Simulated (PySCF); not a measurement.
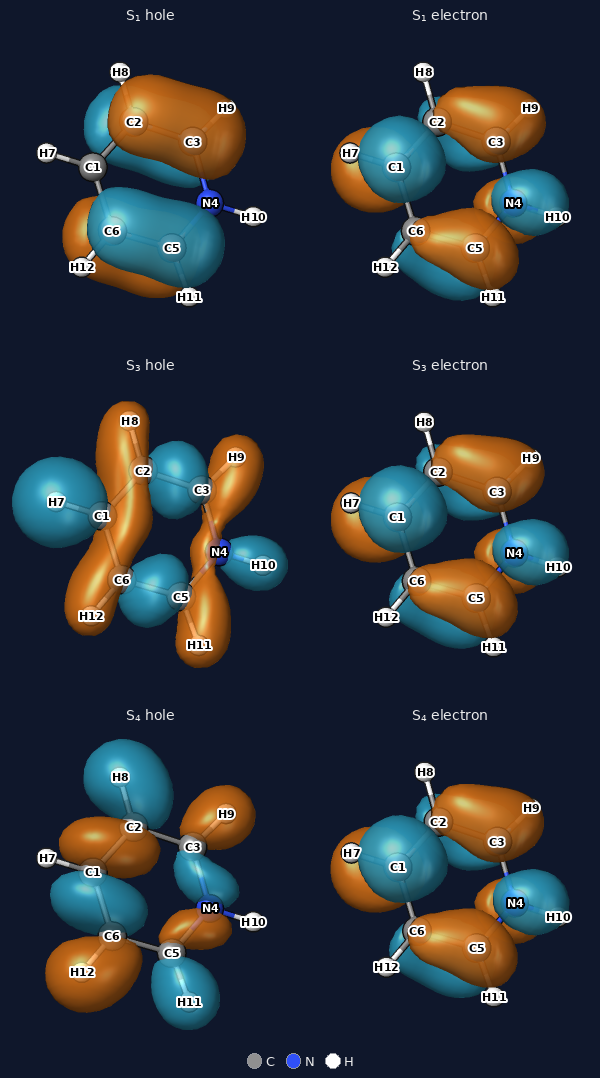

*C5H6N, charge +1, SMILES `c1cc[nH+]cc1`. Leading natural transition orbitals (full linear response singlet states).*

PySCF calculation, LC-wPBE/def2-SVP, gas phase; geometry: GFN2-xTB. No frequency check shows the geometry to be a minimum. Without diffuse functions Rydberg states are missing, so the states' numbers hold for this basis only.

Cartesian coordinates (Å):

```
C1       1.4154   -0.0065    0.0000
C2       0.7079   -1.2046    0.0000
C3      -0.6722   -1.1690    0.0000
N4      -1.3093    0.0060    0.0000
C5      -0.6610    1.1754    0.0000
C6       0.7194    1.1978    0.0000
H7       2.4949   -0.0115    0.0000
H8       1.2212   -2.1531    0.0000
H9      -1.2710   -2.0681    0.0000
H10     -2.3281    0.0106    0.0000
H11     -1.2511    2.0802    0.0000
H12      1.2418    2.1413    0.0000
```

Question: Describe these excited states.

Answer: By state:
- S₁: 5.64 eV (220 nm), f = 0.107 (bright), π → π*; the leading pair carries 86 %; hole on C3 and C5 (20 % each), C2 and C6 (19 % each) and N4 (7 %), electron on C1 (23 %), N4 (16 %) and C3 and C5 (16 % each); their centroids lie 0.1 Å apart.
- S₃: 7.55 eV (164 nm), f = 0.003, σ → π*; the leading pair carries 98 %; hole on C1 (22 %), H7 (14 %) and C2 and C6 (13 % each), electron on C1 (28 %), N4 (17 %) and C3 and C5 (14 % each); their centroids lie 0.5 Å apart.
- S₄: 7.67 eV (162 nm), f = 0.000 (dark), σ → π*; the leading pair carries 99 %; hole on C1 (20 %), C2 and C6 (19 % each) and H8 and H12 (8 % each), electron on C1 (28 %), N4 (16 %) and C3 and C5 (14 % each); their centroids lie 0.4 Å apart; S₅ lies within 0.1 eV of it.

Cost of the run: 10 min on 1 thread of Arm Neoverse V1, with other jobs on the host, peak memory 0.71 GiB.
